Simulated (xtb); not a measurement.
# Energy and gradient calculation of TiCl2O

- system: TiCl2O, SMILES [O]=[Ti]([Cl])[Cl]
- method: GFN1-xTB (xtb 6.7.1)

The geometry comes from this level: GFN2-xTB.

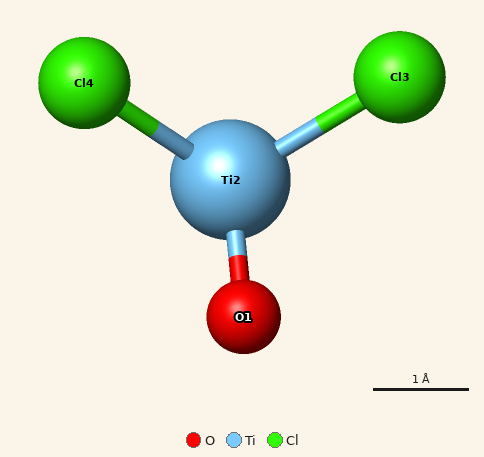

Fig. 1: The input geometry (ball-and-stick view, seen at a tilt; atoms are numbered from 1 in the order of the input). Sticks mark near contacts. Bond lengths as drawn: Cl–Ti 2.15 Å and O–Ti 1.59 Å.

## The input (in.coord)
```
$coord angs
     0.4907400     1.1006000     1.0672600  O
    -0.3603100    -0.0979500     0.4645800  Ti
     1.0444800    -1.6042000    -0.1384700  Cl
    -1.1749100     0.6015500    -1.3933700  Cl
$end
```

Run as:
```bash
xtb --gfn 1 --grad --json -u 0 -- in.coord > in.out
```

## Output
```
* xtb version 6.7.1
   ID    Z sym.   atoms
    1    8 O      1
    2   22 Ti     2
    3   17 Cl     3, 4

           -------------------------------------------------
          |                Calculation Setup                |
           -------------------------------------------------

          program call               : xtb --gfn 1 --grad --json -u 0 -- in.coord
          coordinate file            : in.coord
          omp threads                :                     1

           -------------------------------------------------
          |                 G F N 1 - x T B                 |
           -------------------------------------------------

      * Hamiltonian:
        H0-scaling (s, p, d)           1.850000    2.250000    2.000000
        zeta-weighting                 0.000000
      * Dispersion:
        s8                             2.400000
        a1                             0.630000
        a2                             5.000000
        s9                             0.000000
      * Repulsion:
        kExp                           1.500000
        rExp                           1.000000
      * Coulomb:
        alpha                          2.000000
        third order                    atomic
        anisotropic                    false
      * Halogen bond correction:
        rad-scale                      1.300000
        damping                        0.440000

          ...................................................
          :                      SETUP                      :
          :.................................................:
          :  # basis functions                  34          :
          :  # atomic orbitals                  31          :
          :  # shells                           11          :
          :  # electrons                        24          :
          :  # halogen bonds                     2          :
          :  max. iterations                   250          :
          :  Hamiltonian                  GFN1-xTB          :
          :  restarted?                      false          :
          :  GBSA solvation                  false          :
          :  PC potential                    false          :
          :  electronic temp.          300.0000000     K    :
          :  accuracy                    1.0000000          :
          :  -> integral cutoff          0.2500000E+02      :
          :  -> integral neglect         0.1000000E-07      :
          :  -> SCF convergence          0.1000000E-05 Eh   :
          :  -> wf. convergence          0.2000000E-04 e    :
          :  Broyden damping             0.4000000          :
          :  net charge                          0          :
          :  unpaired electrons                  0          :
          ...................................................

 iter      E             dE          RMSdq      gap      omega  full diag
   1    -17.4017545 -0.174018E+02  0.416E+01    0.75       0.0  T
   2    -12.3807348  0.502102E+01  0.216E+01    3.21       1.0  T
   3    -12.3123225  0.684123E-01  0.203E+01    6.46       1.0  T
   4    -12.9930376 -0.680715E+00  0.169E+01    6.61       1.0  T
   5    -14.5955406 -0.160250E+01  0.423E+00    2.84       1.0  T
   6    -14.0308672  0.564673E+00  0.954E+00    4.92       1.0  T
   7    -13.8064397  0.224428E+00  0.148E+01    0.68       1.0  T
   8    -14.5133490 -0.706909E+00  0.248E+00    2.17       1.0  T
   9    -14.2772425  0.236106E+00  0.547E+00    4.13       1.0  T
  10    -14.4450975 -0.167855E+00  0.450E+00    1.90       1.0  T
  11    -14.5710425 -0.125945E+00  0.193E+00    2.29       1.0  T
  12    -14.5859040 -0.148615E-01  0.196E+00    3.06       1.0  T
  13    -14.5959989 -0.100949E-01  0.153E+00    2.97       1.0  T
  14    -14.6166639 -0.206650E-01  0.172E-01    2.70       1.0  T
  15    -14.6168360 -0.172127E-03  0.207E-01    2.62       1.0  T
  16    -14.6170921 -0.256155E-03  0.558E-02    2.65       1.0  T
  17    -14.6171103 -0.181877E-04  0.101E-02    2.66       5.0  T
  18    -14.6171118 -0.152357E-05  0.236E-03    2.66      21.2  T
  19    -14.6171119 -0.362744E-07  0.265E-03    2.66      18.9  T
  20    -14.6171119  0.147831E-07  0.257E-03    2.66      19.4  T
  21    -14.6171119 -0.449133E-07  0.129E-03    2.66      38.8  T
  22    -14.6171119 -0.150783E-07  0.155E-05    2.66    3231.8  T
  23    -14.6171119  0.328626E-12  0.157E-05    2.66    3178.5  T

   *** convergence criteria satisfied after 23 iterations ***

         #    Occupation            Energy/Eh            Energy/eV
      -------------------------------------------------------------
         1        2.0000           -0.9893938             -26.9228
       ...           ...                  ...                  ...
         6        2.0000           -0.5271114             -14.3434
         7        2.0000           -0.5128721             -13.9560
         8        2.0000           -0.5082825             -13.8311
         9        2.0000           -0.5049763             -13.7411
        10        2.0000           -0.5046993             -13.7336
        11        2.0000           -0.4982218             -13.5573
        12        2.0000           -0.4927073             -13.4072 (HOMO)
        13                         -0.3948558             -10.7446 (LUMO)
        14                         -0.3777898             -10.2802
        15                         -0.3641553              -9.9092
        16                         -0.3302765              -8.9873
        17                         -0.3246914              -8.8353
       ...                                ...                  ...
        31                          0.3837186              10.4415
      -------------------------------------------------------------
                  HL-Gap            0.0978516 Eh            2.6627 eV
             Fermi-level           -0.4437816 Eh          -12.0759 eV

 SCC (total)                   0 d,  0 h,  0 min,  0.005 sec
 SCC setup                      ...        0 min,  0.000 sec (  0.987%)
 Dispersion                     ...        0 min,  0.000 sec (  0.373%)
 classical contributions        ...        0 min,  0.000 sec (  0.227%)
 integral evaluation            ...        0 min,  0.001 sec ( 21.071%)
 iterations                     ...        0 min,  0.002 sec ( 45.865%)
 molecular gradient             ...        0 min,  0.002 sec ( 30.217%)
 printout                       ...        0 min,  0.000 sec (  1.153%)

         :::::::::::::::::::::::::::::::::::::::::::::::::::::
         ::                     SUMMARY                     ::
         :::::::::::::::::::::::::::::::::::::::::::::::::::::
         :: total energy             -14.561233206314 Eh    ::
         :: gradient norm              0.020828654457 Eh/a0 ::
         :: HOMO-LUMO gap              2.662676830392 eV    ::
         ::.................................................::
         :: SCC energy               -14.617111930788 Eh    ::
         :: -> electrostatic           0.098658477415 Eh    ::
         :: repulsion energy           0.057476155095 Eh    ::
         :: dispersion energy         -0.001597430621 Eh    ::
         :: halogen bond corr.         0.000000000000 Eh    ::
         :: add. restraining           0.000000000000 Eh    ::
         :: total charge              -0.000000000000 e     ::
         :::::::::::::::::::::::::::::::::::::::::::::::::::::

           -------------------------------------------------
          |                Property Printout                |
           -------------------------------------------------

    * Orbital Energies and Occupations

         #    Occupation            Energy/Eh            Energy/eV
      -------------------------------------------------------------
         1        2.0000           -0.9893938             -26.9228
         2        2.0000           -0.9567184             -26.0336
         3        2.0000           -0.7870015             -21.4154
         4        2.0000           -0.5890825             -16.0298
         5        2.0000           -0.5315968             -14.4655
         6        2.0000           -0.5271114             -14.3434
         7        2.0000           -0.5128721             -13.9560
         8        2.0000           -0.5082825             -13.8311
         9        2.0000           -0.5049763             -13.7411
        10        2.0000           -0.5046993             -13.7336
        11        2.0000           -0.4982218             -13.5573
        12        2.0000           -0.4927073             -13.4072 (HOMO)
        13                         -0.3948558             -10.7446 (LUMO)
        14                         -0.3777898             -10.2802
        15                         -0.3641553              -9.9092
        16                         -0.3302765              -8.9873
        17                         -0.3246914              -8.8353
        18                         -0.2231173              -6.0713
        19                         -0.0815099              -2.2180
        20                         -0.0812157              -2.2100
        21                         -0.0811864              -2.2092
        22                         -0.0802111              -2.1827
        23                         -0.0785640              -2.1378
       ...                                ...                  ...
        31                          0.3837186              10.4415
      -------------------------------------------------------------
                  HL-Gap            0.0978516 Eh            2.6627 eV
             Fermi-level           -0.4437816 Eh          -12.0759 eV

  Mulliken/CM5 charges         n(s)   n(p)   n(d)
     1O    -0.52568 -0.82662   1.601  4.925  0.000
     2Ti    0.78016  1.28159   0.938  0.995  1.288
     3Cl   -0.12726 -0.22747   1.829  5.304 -0.005
     4Cl   -0.12722 -0.22749   1.829  5.304 -0.005

Wiberg/Mayer (AO) data.
largest (>0.10) Wiberg bond orders for each atom

 ---------------------------------------------------------------------------
     #   Z sym  total        # sym  WBO       # sym  WBO       # sym  WBO
 ---------------------------------------------------------------------------
     1   8 O    2.365 --     2 Ti   2.211
     2  22 Ti   4.752 --     1 O    2.211     4 Cl   1.271     3 Cl   1.271
     3  17 Cl   1.429 --     2 Ti   1.271
     4  17 Cl   1.429 --     2 Ti   1.271
 ---------------------------------------------------------------------------

Topologies differ in total number of bonds
Writing topology from bond orders to xtbtopo.mol

 dipole moment from electron density (au)
     X       Y       Z
  -1.8605  -1.5859   0.5002  total (Debye):    6.342

           -------------------------------------------------
          | TOTAL ENERGY              -14.561233206314 Eh   |
          | GRADIENT NORM               0.020828654457 Eh/α |
          | HOMO-LUMO GAP               2.662676830392 eV   |
           -------------------------------------------------

------------------------------------------------------------------------
------------------------------------------------------------------------
 total:
 *  cpu-time:     0 d,  0 h,  0 min,  0.009 sec
 * ratio c/w:     1.000 speedup
 SCF:
 *  cpu-time:     0 d,  0 h,  0 min,  0.005 sec
 * ratio c/w:     1.000 speedup
```

## Standard error
```
normal termination of xtb
```

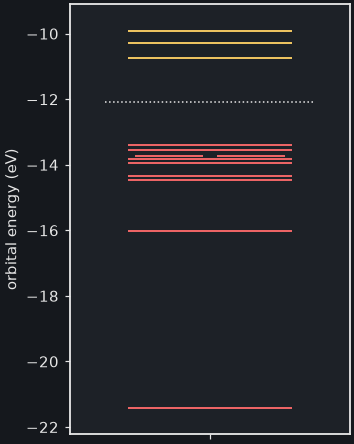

Fig. 2: Orbital energies near the frontier; the dotted line parts filled from empty levels, and levels within 0.02 eV of each other stand side by side. Highest filled −13.41 eV, lowest empty −10.74 eV, 2.67 eV apart.

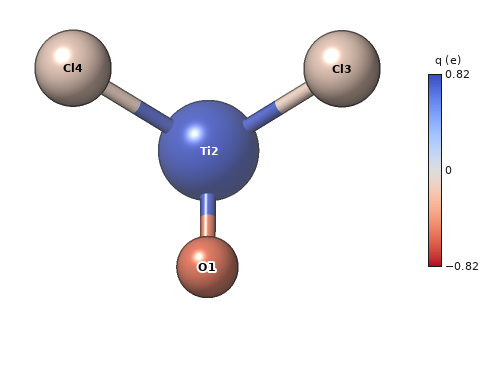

Fig. 3: Mulliken charges, as the colour of each atom (ball-and-stick view, seen on its broad side; atoms are numbered from 1 in the order of the input). By element: O −0.53, Ti +0.78 and Cl −0.13 e.

## Key numbers

```csv
quantity,value
outcome,converged
electrons treated,24
total energy,−14.561233 hartree
dispersion energy,−0.001597 hartree
basis functions,34
largest force,0.819 eV/Å
HOMO,−13.41 eV
LUMO,−10.74 eV
dipole moment,6.34 D
hardware,"1 thread of Intel Xeon (Granite Rapids), 120 GiB of memory available, shared host"
peak memory,0.068 GiB
```
